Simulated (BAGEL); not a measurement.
# triplet C5H8: levels of theory compared

Aim: a comparison of 5 runs (UHF/STO-3G, ROHF/6-31G*, UHF/6-31G*, ROHF/cc-pVDZ, UHF/cc-pVDZ) of triplet C5H8. 

The calculation is run with BAGEL 1.2.2.

## 1. The system as given

C5H8 has 13 atoms, charge 0, and is taken as a triplet. As SMILES of the parent species, `C1CC2CC12`. The coordinates come from a PBE0-D4/def2-TZVP relaxation. That shape belongs to the parent species and isn't relaxed for this state.

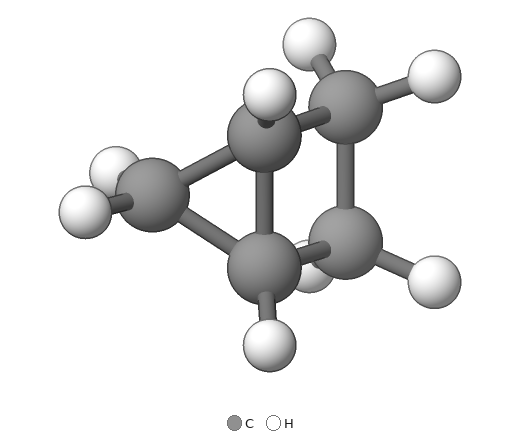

Viewed from a chosen angle; carbon grey, hydrogen white.

## 2. A single-point energy at UHF/STO-3G (density fitting with cc-pvqz-jkfit) (run 1)

File hf.json:

```json
{ "bagel": [

{
  "title": "molecule",
  "basis": "sto-3g",
  "df_basis": "cc-pvqz-jkfit",
  "angstrom": true,
  "geometry": [
    { "atom": "C", "xyz": [      -0.795730,       0.701410,      -0.647570 ] },
    { "atom": "C", "xyz": [      -0.913310,      -0.799570,      -0.266570 ] },
    { "atom": "C", "xyz": [       0.189090,      -0.607760,       0.765970 ] },
    { "atom": "C", "xyz": [       1.419840,      -0.085020,       0.103220 ] },
    { "atom": "C", "xyz": [       0.304310,       0.863190,       0.392610 ] },
    { "atom": "H", "xyz": [      -0.513080,       0.933420,      -1.678310 ] },
    { "atom": "H", "xyz": [      -1.702620,       1.254840,      -0.402210 ] },
    { "atom": "H", "xyz": [      -1.881680,      -1.030970,       0.178010 ] },
    { "atom": "H", "xyz": [      -0.706150,      -1.531140,      -1.052730 ] },
    { "atom": "H", "xyz": [       0.223940,      -1.064500,       1.747000 ] },
    { "atom": "H", "xyz": [       2.288750,       0.009560,       0.743960 ] },
    { "atom": "H", "xyz": [       1.644610,      -0.363270,      -0.923660 ] },
    { "atom": "H", "xyz": [       0.442030,       1.719820,       1.040270 ] }
  ]
},

{ "title": "uhf", "nopen": 2 },

{ "title": "print", "file": "orbitals.molden", "orbitals": true }

]}
```

Command:

```sh
BAGEL_NUM_THREADS=1 BAGEL hf.json > hf.out
```

What it wrote:

```text
* using 1 threads per process

  ===============================================================
  ===============================================================

  *** Geometry ***

  { "atom" : "C", "xyz" : [     -1.503712,      1.325473,     -1.223730 ] },
  { "atom" : "C", "xyz" : [     -1.725906,     -1.510968,     -0.503744 ] },
  { "atom" : "C", "xyz" : [      0.357328,     -1.148500,      1.447474 ] },
  { "atom" : "C", "xyz" : [      2.683109,     -0.160665,      0.195058 ] },
  { "atom" : "C", "xyz" : [      0.575063,      1.631193,      0.741925 ] },
  { "atom" : "H", "xyz" : [     -0.969581,      1.763908,     -3.171546 ] },
  { "atom" : "H", "xyz" : [     -3.217485,      2.371304,     -0.760067 ] },
  { "atom" : "H", "xyz" : [     -3.555860,     -1.948251,      0.336390 ] },
  { "atom" : "H", "xyz" : [     -1.334430,     -2.893435,     -1.989371 ] },
  { "atom" : "H", "xyz" : [      0.423185,     -2.011613,      3.301352 ] },
  { "atom" : "H", "xyz" : [      4.325111,      0.018066,      1.405881 ] },
  { "atom" : "H", "xyz" : [      3.107862,     -0.686481,     -1.745464 ] },
  { "atom" : "H", "xyz" : [      0.835316,      3.249989,      1.965825 ] },

  Number of auxiliary basis functions:      938

  Since a DF basis is specified, we compute 2- and 3-index integrals:
    o Being stored without compression. Storage requirement is 0.008 GB

  Number of basis functions:       33
  Number of electrons      :       38

    * METHOD: MOLECULE                             0.90

  *** Open-shell HF ***

  === Nuclear Repulsion ===
   176.8947492084

      * DIIS with orbital gradients will be used.

  === UHF iteration (sto-3g) ===
      0       -191.20598901          0.01816732           0.11
      1       -191.26606702          0.00657866           0.11
      2       -191.27666005          0.00288496           0.11
      3       -191.28025456          0.00129053           0.10
      4       -191.28114228          0.00058557           0.11
      5       -191.28159997          0.00028716           0.10
      6       -191.28174406          0.00009884           0.10
      7       -191.28176467          0.00006002           0.11
      8       -191.28177086          0.00002494           0.11
      9       -191.28177251          0.00000462           0.11
     10       -191.28177255          0.00000158           0.11
     11       -191.28177256          0.00000048           0.11
     12       -191.28177256          0.00000024           0.11
     13       -191.28177257          0.00000010           0.11
     14       -191.28177257          0.00000003           0.11
     15       -191.28177257          0.00000001           0.11
     16       -191.28177257          0.00000001           0.11
    * SCF iteration converged.

    * S^2 (UHF) is 2.0202

    * Permanent dipole moment:
           (    0.214666,    -0.020151,    -0.013103) a.u.

    * METHOD: UHF                                  1.96

    * METHOD: PRINT                                0.00

  ===============================================================
```

Wall time 3.3 s (1 thread of Intel Xeon 6975P-C (Granite Rapids), shared host); peak memory 0.093 GiB.

## 3. A single-point energy at ROHF/6-31G(d) (density fitting with cc-pvqz-jkfit, spherical functions) (run 2)

File hf.json:

```json
{ "bagel" : [

{
  "title" : "molecule",
  "basis" : "6-31gs.json",
  "df_basis" : "cc-pvqz-jkfit",
  "angstrom" : true,
  "geometry" : [
    { "atom" : "C", "xyz" : [      -0.795730,       0.701410,      -0.647570 ] },
    { "atom" : "C", "xyz" : [      -0.913310,      -0.799570,      -0.266570 ] },
    { "atom" : "C", "xyz" : [       0.189090,      -0.607760,       0.765970 ] },
    { "atom" : "C", "xyz" : [       1.419840,      -0.085020,       0.103220 ] },
    { "atom" : "C", "xyz" : [       0.304310,       0.863190,       0.392610 ] },
    { "atom" : "H", "xyz" : [      -0.513080,       0.933420,      -1.678310 ] },
    { "atom" : "H", "xyz" : [      -1.702620,       1.254840,      -0.402210 ] },
    { "atom" : "H", "xyz" : [      -1.881680,      -1.030970,       0.178010 ] },
    { "atom" : "H", "xyz" : [      -0.706150,      -1.531140,      -1.052730 ] },
    { "atom" : "H", "xyz" : [       0.223940,      -1.064500,       1.747000 ] },
    { "atom" : "H", "xyz" : [       2.288750,       0.009560,       0.743960 ] },
    { "atom" : "H", "xyz" : [       1.644610,      -0.363270,      -0.923660 ] },
    { "atom" : "H", "xyz" : [       0.442030,       1.719820,       1.040270 ] }
  ]
},

{
  "title" : "rohf",
  "nopen" : 2
},

{
  "title" : "print",
  "file" : "orbitals.molden",
  "orbitals" : true
}

]}
```

The basis set 6-31G* is read from a file made from the Basis Set Exchange's data (not shown).

Command:

```sh
BAGEL_NUM_THREADS=1 BAGEL hf.json > hf.out
```

What it wrote:

```text
* using 1 threads per process

  ===============================================================
  ===============================================================

  *** Geometry ***

  { "atom" : "C", "xyz" : [     -1.503712,      1.325473,     -1.223730 ] },
  { "atom" : "C", "xyz" : [     -1.725906,     -1.510968,     -0.503744 ] },
  { "atom" : "C", "xyz" : [      0.357328,     -1.148500,      1.447474 ] },
  { "atom" : "C", "xyz" : [      2.683109,     -0.160665,      0.195058 ] },
  { "atom" : "C", "xyz" : [      0.575063,      1.631193,      0.741925 ] },
  { "atom" : "H", "xyz" : [     -0.969581,      1.763908,     -3.171546 ] },
  { "atom" : "H", "xyz" : [     -3.217485,      2.371304,     -0.760067 ] },
  { "atom" : "H", "xyz" : [     -3.555860,     -1.948251,      0.336390 ] },
  { "atom" : "H", "xyz" : [     -1.334430,     -2.893435,     -1.989371 ] },
  { "atom" : "H", "xyz" : [      0.423185,     -2.011613,      3.301352 ] },
  { "atom" : "H", "xyz" : [      4.325111,      0.018066,      1.405881 ] },
  { "atom" : "H", "xyz" : [      3.107862,     -0.686481,     -1.745464 ] },
  { "atom" : "H", "xyz" : [      0.835316,      3.249989,      1.965825 ] },

  Number of auxiliary basis functions:      938

  Since a DF basis is specified, we compute 2- and 3-index integrals:
    o Being stored without compression. Storage requirement is 0.055 GB

  Number of basis functions:       86
  Number of electrons      :       38

    * METHOD: MOLECULE                             1.05

  *** Open-shell HF ***

  === Nuclear Repulsion ===
   176.8947492084

      * DIIS with orbital gradients will be used.

  === ROHF iteration (6-31gs.json) ===
      0       -193.46417244          0.02898515           0.36
      1       -193.58222321          0.01231393           0.36
      2       -193.60680489          0.00715216           0.36
      3       -193.61617687          0.00209130           0.32
      4       -193.62172182          0.00097817           0.30
      5       -193.62362254          0.00047755           0.30
      6       -193.62413274          0.00022491           0.32
      7       -193.62428604          0.00013967           0.31
      8       -193.62434524          0.00006285           0.39
      9       -193.62435720          0.00003590           0.39
     10       -193.62436411          0.00001805           0.39
     11       -193.62436399          0.00000603           0.37
     12       -193.62436345          0.00000364           0.36
     13       -193.62436351          0.00000161           0.39
     14       -193.62436348          0.00000074           0.35
     15       -193.62436350          0.00000040           0.40
     16       -193.62436351          0.00000019           0.38
     17       -193.62436351          0.00000010           0.39
     18       -193.62436351          0.00000005           0.38
     19       -193.62436349          0.00000003           0.36
     20       -193.62436350          0.00000002           0.39
     21       -193.62436349          0.00000001           0.36
    * SCF iteration converged.

    * S^2 (ROHF) is 2.0000

    * Permanent dipole moment:
           (    0.041187,     0.000008,     0.012766) a.u.

    * METHOD: ROHF                                 8.21

    * METHOD: PRINT                                0.01

  ===============================================================
```

Run time: 9.9 s. Hardware: 1 thread of Intel Xeon 6975P-C (Granite Rapids), shared host; peak memory 0.2 GiB.

## 4. The energy at UHF/6-31G(d) (density fitting with cc-pvqz-jkfit, spherical functions) (run 3)

File input.json:

```json
{ "bagel": [

{
  "title": "molecule",
  "basis": "6-31gs.json",
  "df_basis": "cc-pvqz-jkfit",
  "angstrom": true,
  "geometry": [
    { "atom": "C", "xyz": [      -0.795730,       0.701410,      -0.647570 ] },
    { "atom": "C", "xyz": [      -0.913310,      -0.799570,      -0.266570 ] },
    { "atom": "C", "xyz": [       0.189090,      -0.607760,       0.765970 ] },
    { "atom": "C", "xyz": [       1.419840,      -0.085020,       0.103220 ] },
    { "atom": "C", "xyz": [       0.304310,       0.863190,       0.392610 ] },
    { "atom": "H", "xyz": [      -0.513080,       0.933420,      -1.678310 ] },
    { "atom": "H", "xyz": [      -1.702620,       1.254840,      -0.402210 ] },
    { "atom": "H", "xyz": [      -1.881680,      -1.030970,       0.178010 ] },
    { "atom": "H", "xyz": [      -0.706150,      -1.531140,      -1.052730 ] },
    { "atom": "H", "xyz": [       0.223940,      -1.064500,       1.747000 ] },
    { "atom": "H", "xyz": [       2.288750,       0.009560,       0.743960 ] },
    { "atom": "H", "xyz": [       1.644610,      -0.363270,      -0.923660 ] },
    { "atom": "H", "xyz": [       0.442030,       1.719820,       1.040270 ] }
  ]
},

{ "title": "uhf", "nopen": 2 },

{ "title": "print", "file": "orbitals.molden", "orbitals": true }

]}
```

The basis set 6-31G* is read from a file made from the Basis Set Exchange's data (not shown).

Command:

```sh
BAGEL_NUM_THREADS=1 BAGEL input.json > input.out
```

What it wrote:

```text
* using 1 threads per process

  ===============================================================
  ===============================================================

  *** Geometry ***

  { "atom" : "C", "xyz" : [     -1.503712,      1.325473,     -1.223730 ] },
  { "atom" : "C", "xyz" : [     -1.725906,     -1.510968,     -0.503744 ] },
  { "atom" : "C", "xyz" : [      0.357328,     -1.148500,      1.447474 ] },
  { "atom" : "C", "xyz" : [      2.683109,     -0.160665,      0.195058 ] },
  { "atom" : "C", "xyz" : [      0.575063,      1.631193,      0.741925 ] },
  { "atom" : "H", "xyz" : [     -0.969581,      1.763908,     -3.171546 ] },
  { "atom" : "H", "xyz" : [     -3.217485,      2.371304,     -0.760067 ] },
  { "atom" : "H", "xyz" : [     -3.555860,     -1.948251,      0.336390 ] },
  { "atom" : "H", "xyz" : [     -1.334430,     -2.893435,     -1.989371 ] },
  { "atom" : "H", "xyz" : [      0.423185,     -2.011613,      3.301352 ] },
  { "atom" : "H", "xyz" : [      4.325111,      0.018066,      1.405881 ] },
  { "atom" : "H", "xyz" : [      3.107862,     -0.686481,     -1.745464 ] },
  { "atom" : "H", "xyz" : [      0.835316,      3.249989,      1.965825 ] },

  Number of auxiliary basis functions:      938

  Since a DF basis is specified, we compute 2- and 3-index integrals:
    o Being stored without compression. Storage requirement is 0.055 GB

  Number of basis functions:       86
  Number of electrons      :       38

    * METHOD: MOLECULE                             1.02

  *** Open-shell HF ***

  === Nuclear Repulsion ===
   176.8947492084

      * DIIS with orbital gradients will be used.

  === UHF iteration (6-31gs.json) ===
      0       -193.46417244          0.02898515           0.26
      1       -193.58725436          0.01228558           0.26
      2       -193.61302704          0.00711209           0.39
      3       -193.62261750          0.00212262           0.27
      4       -193.62900222          0.00098251           0.28
      5       -193.63111783          0.00046252           0.28
      6       -193.63152530          0.00021520           0.27
      7       -193.63166852          0.00013607           0.33
      8       -193.63172858          0.00006267           0.41
      9       -193.63174158          0.00004045           0.41
     10       -193.63174679          0.00002194           0.40
     11       -193.63174966          0.00000654           0.40
     12       -193.63174975          0.00000369           0.39
     13       -193.63174983          0.00000141           0.27
     14       -193.63174984          0.00000063           0.28
     15       -193.63174984          0.00000035           0.28
     16       -193.63174984          0.00000016           0.27
     17       -193.63174984          0.00000007           0.30
     18       -193.63174984          0.00000003           0.40
     19       -193.63174984          0.00000002           0.35
     20       -193.63174984          0.00000001           0.27
     21       -193.63174984          0.00000000           0.34
    * SCF iteration converged.

    * S^2 (UHF) is 2.0195

    * Permanent dipole moment:
           (    0.052538,    -0.000736,     0.013343) a.u.

    * METHOD: UHF                                  7.40

    * METHOD: PRINT                                0.01

  ===============================================================
```

It took 9 s on 1 thread of Intel Xeon 6975P-C (Granite Rapids), shared host; peak memory 0.2 GiB.

Run 4 isn't shown in full; the table further down has it.

## 5. The energy at UHF/cc-pVDZ (density fitting with cc-pvqz-jkfit) (run 5)

File input.json:

```json
{ "bagel" : [

{
  "title" : "molecule",
  "basis" : "cc-pvdz.json",
  "df_basis" : "cc-pvqz-jkfit",
  "angstrom" : true,
  "geometry" : [
    { "atom" : "C", "xyz" : [   -0.795730,    0.701410,   -0.647570 ] },
    { "atom" : "C", "xyz" : [   -0.913310,   -0.799570,   -0.266570 ] },
    { "atom" : "C", "xyz" : [    0.189090,   -0.607760,    0.765970 ] },
    { "atom" : "C", "xyz" : [    1.419840,   -0.085020,    0.103220 ] },
    { "atom" : "C", "xyz" : [    0.304310,    0.863190,    0.392610 ] },
    { "atom" : "H", "xyz" : [   -0.513080,    0.933420,   -1.678310 ] },
    { "atom" : "H", "xyz" : [   -1.702620,    1.254840,   -0.402210 ] },
    { "atom" : "H", "xyz" : [   -1.881680,   -1.030970,    0.178010 ] },
    { "atom" : "H", "xyz" : [   -0.706150,   -1.531140,   -1.052730 ] },
    { "atom" : "H", "xyz" : [    0.223940,   -1.064500,    1.747000 ] },
    { "atom" : "H", "xyz" : [    2.288750,    0.009560,    0.743960 ] },
    { "atom" : "H", "xyz" : [    1.644610,   -0.363270,   -0.923660 ] },
    { "atom" : "H", "xyz" : [    0.442030,    1.719820,    1.040270 ] }
  ]
},
{
  "title" : "uhf",
  "nopen" : 2
},
{
  "title" : "print",
  "file" : "orbitals.molden",
  "orbitals" : true
}

]}
```

The basis set cc-pVDZ is read from a file made from the Basis Set Exchange's data (not shown).

Command:

```sh
BAGEL_NUM_THREADS=1 BAGEL input.json > input.out
```

What it wrote:

```text
* using 1 threads per process

  ===============================================================
  ===============================================================

  *** Geometry ***

  { "atom" : "C", "xyz" : [     -1.503712,      1.325473,     -1.223730 ] },
  { "atom" : "C", "xyz" : [     -1.725906,     -1.510968,     -0.503744 ] },
  { "atom" : "C", "xyz" : [      0.357328,     -1.148500,      1.447474 ] },
  { "atom" : "C", "xyz" : [      2.683109,     -0.160665,      0.195058 ] },
  { "atom" : "C", "xyz" : [      0.575063,      1.631193,      0.741925 ] },
  { "atom" : "H", "xyz" : [     -0.969581,      1.763908,     -3.171546 ] },
  { "atom" : "H", "xyz" : [     -3.217485,      2.371304,     -0.760067 ] },
  { "atom" : "H", "xyz" : [     -3.555860,     -1.948251,      0.336390 ] },
  { "atom" : "H", "xyz" : [     -1.334430,     -2.893435,     -1.989371 ] },
  { "atom" : "H", "xyz" : [      0.423185,     -2.011613,      3.301352 ] },
  { "atom" : "H", "xyz" : [      4.325111,      0.018066,      1.405881 ] },
  { "atom" : "H", "xyz" : [      3.107862,     -0.686481,     -1.745464 ] },
  { "atom" : "H", "xyz" : [      0.835316,      3.249989,      1.965825 ] },

  Number of auxiliary basis functions:      938

  Since a DF basis is specified, we compute 2- and 3-index integrals:
    o Being stored without compression. Storage requirement is 0.091 GB

  Number of basis functions:      110
  Number of electrons      :       38

    * METHOD: MOLECULE                             1.34

  *** Open-shell HF ***

  === Nuclear Repulsion ===
   176.8947492084

      * DIIS with orbital gradients will be used.

  === UHF iteration (cc-pvdz.json) ===
      0       -193.44095703          0.02526049           0.49
      1       -193.59192839          0.01398626           0.48
      2       -193.62393950          0.00838883           0.41
      3       -193.63842198          0.00192340           0.39
      4       -193.64566465          0.00109904           0.41
      5       -193.64868583          0.00061498           0.42
      6       -193.65051537          0.00029545           0.42
      7       -193.65087649          0.00018144           0.41
      8       -193.65108882          0.00009906           0.35
      9       -193.65114893          0.00006671           0.35
     10       -193.65117298          0.00003280           0.36
     11       -193.65118264          0.00001029           0.35
     12       -193.65118321          0.00000508           0.35
     13       -193.65118335          0.00000265           0.39
     14       -193.65118336          0.00000106           0.48
     15       -193.65118337          0.00000051           0.36
     16       -193.65118337          0.00000023           0.43
     17       -193.65118337          0.00000013           0.50
     18       -193.65118337          0.00000008           0.49
     19       -193.65118337          0.00000006           0.42
     20       -193.65118337          0.00000003           0.40
     21       -193.65118337          0.00000002           0.49
     22       -193.65118337          0.00000001           0.49
    * SCF iteration converged.

    * S^2 (UHF) is 2.0196

    * Permanent dipole moment:
           (    0.029005,     0.016621,     0.074447) a.u.

    * METHOD: UHF                                 10.12

    * METHOD: PRINT                                0.02

  ===============================================================
```

It took 12 s on 1 thread of Intel Xeon 6975P-C (Granite Rapids), shared host; peak memory 0.26 GiB.

## 6. The series

```csv
run,level,energy (Eh),dipole moment (D),⟨S²⟩,wall time
1,UHF/STO-3G (density fitting with cc-pvqz-jkfit),-191.281773,0.55,2.020,3.3 s
2,"ROHF/6-31G* (density fitting with cc-pvqz-jkfit, spherical functions)",-193.624363,0.11,2.000,9.9 s
3,"UHF/6-31G* (density fitting with cc-pvqz-jkfit, spherical functions)",-193.631750,0.14,2.019,9 s
4,ROHF/cc-pVDZ (density fitting with cc-pvqz-jkfit),-193.643921,0.20,2.000,13 s
5,UHF/cc-pVDZ (density fitting with cc-pvqz-jkfit),-193.651183,0.21,2.020,12 s
```

## 7. What came out

| quantity | value |
| --- | --- |
| run 5: total energy | -193.65118 Eh |
| run 5: dipole moment | 0.21 D |
| run 5: ⟨S²⟩ | 2.020 |

The dipole moment (its size) runs from 0.11 D (ROHF/6-31G*) to 0.55 D (UHF/STO-3G). The two ends differ in method and basis. In run 1 the basis is minimal, so the values are rough. All runs together took 48 s, the longest 13 s.
